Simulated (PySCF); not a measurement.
**Run report: C₄H₁₃AsSi, excited-state calculation**

The run: excited-state calculation of C₄H₁₃AsSi. Method and program: TDA PBE0/6-311G**, vertical, gas phase, core orbitals frozen in the response (PySCF 2.14.0).

The geometry comes from this level: GFN2-xTB. It belongs to a series of runs on one base structure; here: PBE0/6-311G**; 1 states, TDA; damp 0.3.

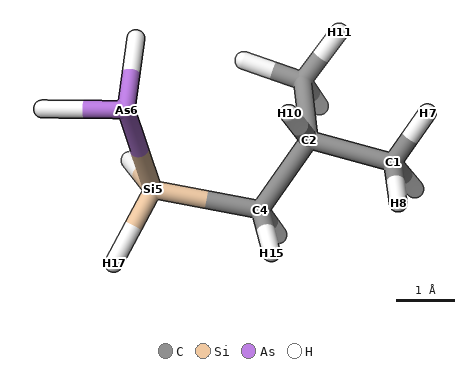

The structure as given in the input (stick view, seen at a tilt; atoms are numbered from 1 in the order of the input).

Results in brief:

| quantity | value |
| --- | --- |
| outcome | converged |
| total energy | −2685.042234 hartree |
| HOMO | −7.46 eV |
| LUMO | 0.32 eV |
| dipole moment | 0.74 D |
| mean polarisability | 102.54 a.u. |
| lowest singlet excitation | 6.44 eV |
| hardware | 1 CPU thread, shared host |
| wall time | 28 s |
| peak memory | 0.96 GiB |

Settings chosen away from the usual ones: PBE0/6-311G**; 1 states, TDA; damp 0.3. Spin–orbit coupling is left out, which matters for the heavy atoms.

Input:
```
{"job": {"kind": "uv", "xc": "PBE0", "basis": "6-311G**", "nstates": 1, "ntriplets": 2, "tda": true, "scf": {"damp": 0.3}}, "charge": 0, "multiplicity": 1}
C     -2.221487     0.133664    -0.651202
C     -0.800652     0.260284    -0.104407
C     -0.829088     0.848612     1.301928
C     -0.092250    -1.092576    -0.120167
Si     1.767189    -0.998544     0.304863
As     2.661388     0.840928    -0.809872
H     -2.719495     1.101076    -0.659069
H     -2.209758    -0.253093    -1.668089
H     -2.803177    -0.547248    -0.032208
H     -0.242684     0.952455    -0.759246
H     -1.365722     1.795376     1.310849
H      0.181199     1.025112     1.668658
H     -1.327486     0.164143     1.985694
H     -0.604741    -1.773782     0.560001
H     -0.190598    -1.523880    -1.119643
H      1.943071    -1.002300     1.768445
H      2.389536    -2.248638    -0.169936
H      4.035840     0.566557    -0.281759
H      2.419112     1.761106     0.350385
```

The first line tells a small driver script what to run in PySCF; the rest is the geometry in Å.

Run as:
```bash
OMP_NUM_THREADS=1 python <driver script> task.json out
```

The program's output:
```
damping 0.30 in the first 6 cycles
final grid: 139672 points
cycle   1  E = -2684.9690986243  dE = -2.084e+00  |g| = 1.603e+00  |ddm| = 3.148e+00
cycle   2  E = -2685.0225031436  dE = -5.340e-02  |g| = 4.625e-01  |ddm| = 5.599e-01
cycle   3  E = -2685.0353875687  dE = -1.288e-02  |g| = 2.282e-01  |ddm| = 3.495e-01
cycle   4  E = -2685.0396144564  dE = -4.227e-03  |g| = 1.180e-01  |ddm| = 2.180e-01
cycle   5  E = -2685.0411724851  dE = -1.558e-03  |g| = 7.259e-02  |ddm| = 1.383e-01
cycle   6  E = -2685.0402849236  dE =  8.876e-04  |g| = 9.505e-02  |ddm| = 1.277e-01
cycle   7  E = -2685.0386354627  dE =  1.649e-03  |g| = 1.273e-01  |ddm| = 1.727e-01
cycle   8  E = -2685.0422311043  dE = -3.596e-03  |g| = 4.091e-03  |ddm| = 1.000e-01
cycle   9  E = -2685.0422339293  dE = -2.825e-06  |g| = 2.959e-04  |ddm| = 2.800e-03
cycle  10  E = -2685.0422339493  dE = -1.999e-08  |g| = 8.764e-05  |ddm| = 3.299e-04
cycle  11  E = -2685.0422339513  dE = -1.991e-09  |g| = 1.496e-05  |ddm| = 9.133e-05
cycle  12  E = -2685.0422339513  dE = -4.411e-11  |g| = 4.024e-06  |ddm| = 1.388e-05
converged SCF energy = -2685.0422339513

Static polarisability (au): isotropic 102.538, principal 89.955 102.180 115.480

Singlet excitations
state   eV       nm        f      main configurations
  1   6.4425    192.4   0.02297   H->L 0.93

Triplet excitations (Tamm-Dancoff, eV): 5.6172 5.6499
```

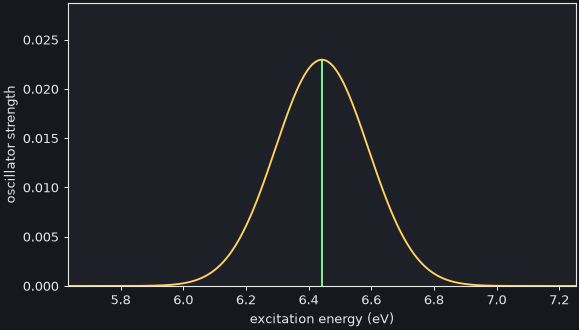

Computed excitations as sticks (degenerate states added up, dark ones marked on the axis), with a Gaussian envelope of 0.35 eV full width at half maximum, scaled to the tallest. Of the 1 states the lowest lies at 6.44 eV (f = 0.023); the strongest line is at 6.44 eV, or 192 nm (f = 0.023).

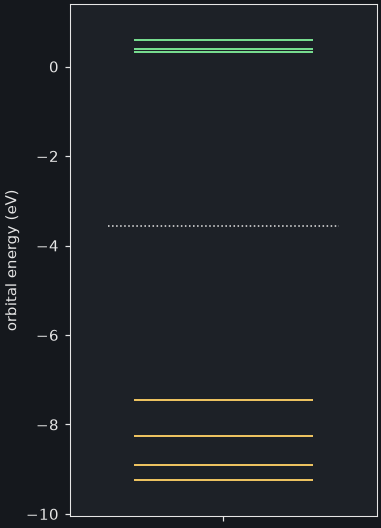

Orbital energies near the frontier; the dotted line parts filled from empty levels, and levels within 0.02 eV of each other stand side by side. Highest filled −7.46 eV, lowest empty 0.32 eV, 7.78 eV apart.

Hardware: one thread of AMD EPYC 7B13. The machine was shared with other jobs.
